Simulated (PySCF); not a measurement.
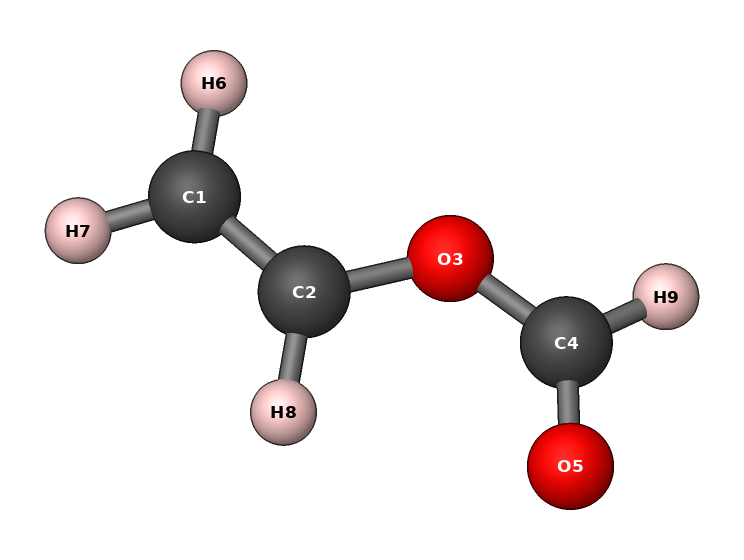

Geometry: a frame of a GFN2-xTB molecular-dynamics simulation, not a minimum. Level of theory: GIAO PBE0/pcSseg-1 NMR shielding, non-relativistic, gas phase (PySCF 2.14.0). Principal shieldings σ11 ≤ σ22 ≤ σ33, span Ω = σ33 − σ11, skew κ = 3(σiso − σ22)/Ω.

Question: Which O atom has the most anisotropic shielding?

Answer: O5, with a span of 754 ppm.

Give the shielding tensors of the O atoms.

```json
{"atom": "O3", "σ11": "−81.0", "σ22": "94.1", "σ33": "221.8", "σiso": "78.3", "Ω": "302.8", "κ": "−0.16"}
{"atom": "O5", "σ11": "−450.1", "σ22": "−232.2", "σ33": "303.9", "σiso": "−126.1", "Ω": "754.0", "κ": "0.42"}
```

Shieldings and span in ppm.

The PBE0/pcSseg-1 NMR shielding run behind this (9 atoms in its input) needed 8.3 s on one thread of Arm Neoverse N1, with a peak memory of 0.49 GiB. The host was shared, so the time is rough.
